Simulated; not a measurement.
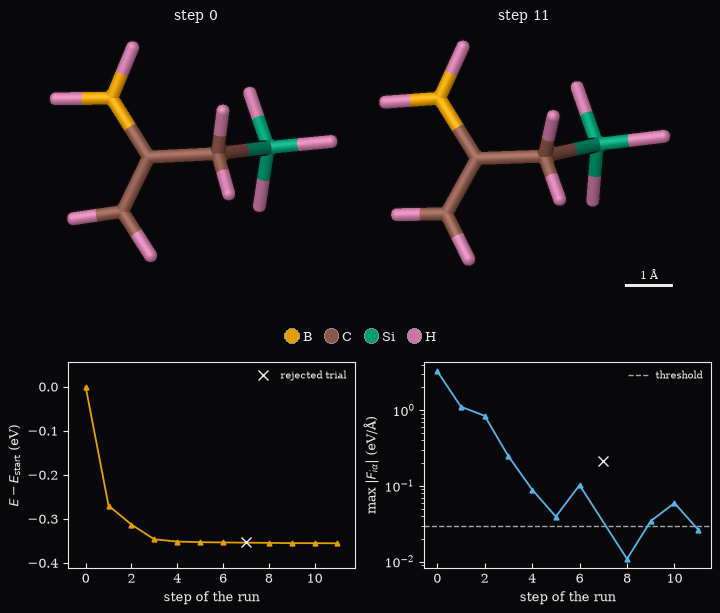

First and last geometry of a relaxation of C3H9BSi (coarse preliminary run), with the history of the run. A stick model, seen face on.

The start comes from a force field.

These are results of an electronic-structure code, RKS PBE-D4/def2-SVP, not measurements.

The input:
```yaml
crystal:
  periodic: [false, false, false]
  atoms:
    - {symbol: B, position_ang: [-1.308300, 1.379600, -0.413200]}
    - {symbol: C, position_ang: [-0.160300, 0.741100, 0.333600]}
    - {symbol: C, position_ang: [-0.148800, 0.769000, 1.660800]}
    - {symbol: C, position_ang: [0.985400, 0.037600, -0.454600]}
    - {symbol: Si, position_ang: [0.468000, -1.787000, -0.683700]}
    - {symbol: H, position_ang: [-2.215000, 1.990000, 0.172700]}
    - {symbol: H, position_ang: [-1.388900, 1.381000, -1.600200]}
    - {symbol: H, position_ang: [0.731400, 0.300300, 2.207000]}
    - {symbol: H, position_ang: [-0.884200, 1.282500, 2.296900]}
    - {symbol: H, position_ang: [1.032900, 0.487700, -1.431800]}
    - {symbol: H, position_ang: [1.881300, 0.095600, 0.089300]}
    - {symbol: H, position_ang: [0.358500, -2.404600, 0.672100]}
    - {symbol: H, position_ang: [1.472500, -2.428100, -1.451300]}
    - {symbol: H, position_ang: [-0.837500, -1.873900, -1.368700]}
basis:
  gaussian: {orbitals: def2-SVP}
hamiltonian: {xc: pbe, dispersion: d4}
relax: {f_tol: 0.03, max_steps: 200}
```

Question: What do the curves and the structures tell?

Answer: It converged. The atom that moves furthest after the best rigid fit is H8 (0.28 Å). By element the largest moves are H 0.28 Å, C 0.16 Å, B 0.07 Å, Si 0.07 Å. Near-neighbour distances that change, for instance: Si5–H13 1.417 → 1.506 Å, C4–H11 1.050 → 1.112 Å, C2–C4 1.558 → 1.510 Å, B1–C2 1.511 → 1.552 Å. Bond angles that change, for instance: H10–C4–H11 114.2° → 107.5°, C2–C3–H9 125.6° → 120.6°, H6–B1–H7 114.9° → 119.3°. After 10 accepted moves (11 points after the start) the energy has fallen by 0.355 eV. Largest force component: 3.3 eV/Å at the start, 0.026 eV/Å at the end. The line search rejected the trial step at point 7 of the run, counted from 0. The forces were under the threshold at step 8 (counted from 0), but the run went on from there.

A run of the calculation behind this (14 atoms in its input) took 9.5 s (wall time) on 4 threads of Intel Xeon 6975P-C. Command: `dft run in.yaml --threads 4 --pin off --events-out ev --progress --plain --max-ram 10444MiB`. The host was shared, so the time is rough. The program was a development build.
